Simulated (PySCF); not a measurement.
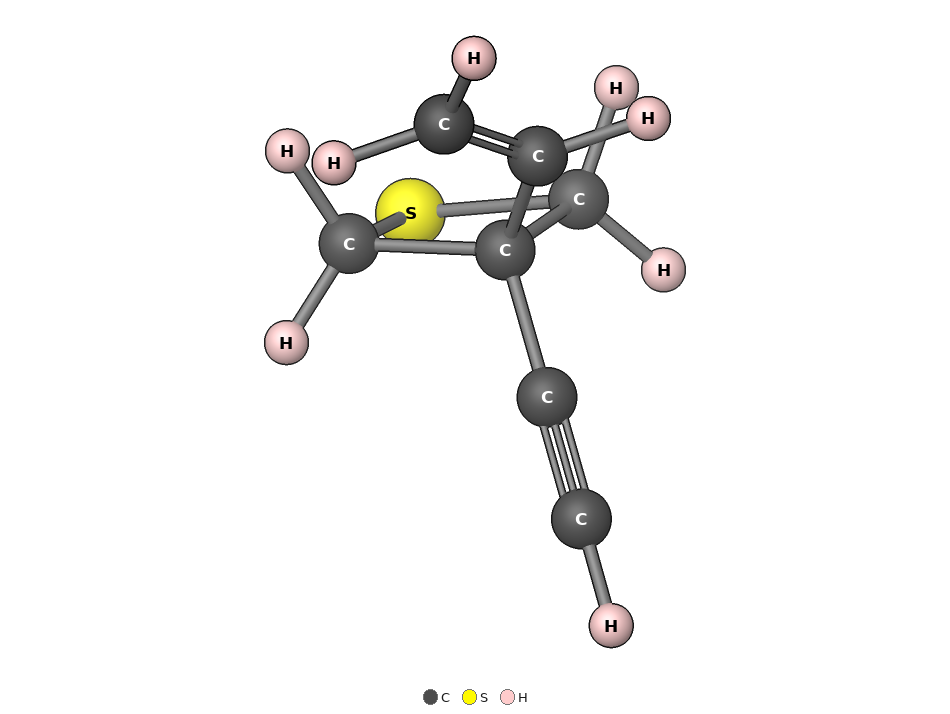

The computed structure is the end point of a GFN2-xTB optimisation. No frequency run is at hand to confirm it as a minimum. Method: PBE0/def2-SVPD, gas phase (PySCF 2.14.0). Excitations: vertical, linear response.

Q: Give the LUMO energy (Kohn–Sham orbital) at this level.

A: −0.31 eV.

Q: Give the HOMO energy (Kohn–Sham orbital) at this level.

A: −6.46 eV.

Q: Give the lowest vertical singlet excitation at this level.

A: 4.54 eV.

Q: Give the mean static polarisability at this level.

A: 96.8 bohr³.

The TDDFT PBE0/def2-SVPD run behind this (16 atoms in its input) took 1.9 min of wall time on one thread (processor not recorded).
